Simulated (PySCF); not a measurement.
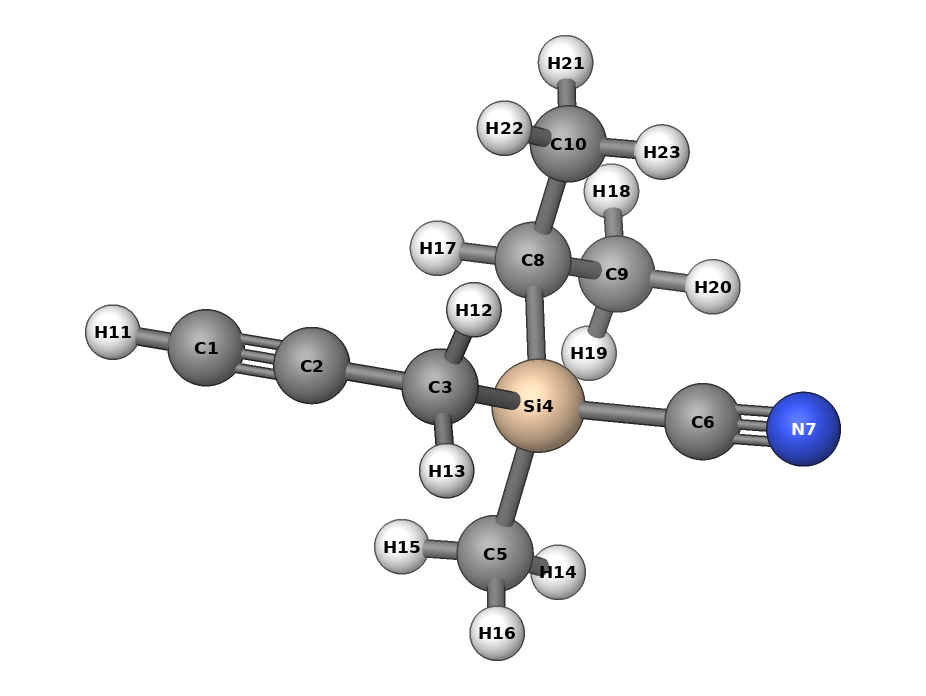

The geometry was computed by an optimisation with GFN2-xTB. No frequency run is at hand to confirm it as a minimum. Electric field gradients from the ground-state density, PBE0/pcSseg-1 (PySCF 2.14.0), non-relativistic apart from any core potentials.

Give the largest field-gradient component, the quadrupole coupling constant and the asymmetry for 14N at N7 (Q = 20.44 mb).

```json
{"atom": "N7", "V_zz (a.u.)": "−1.156", "e²qQ/h (MHz)": "−5.55", "η": "0.01"}
```

The geometry is semi-empirical. Around Si such bond lengths and angles can be off by a tenth of an ångström or more and by several degrees, and values that hang on the shape move with them.

Timing: the PBE0/pcSseg-1 NMR shielding run behind this (23 atoms in its input) took 1.9 min of wall time on one thread of Arm Neoverse N1, with a peak memory of 1.1 GiB. The host was shared, so the time is rough.
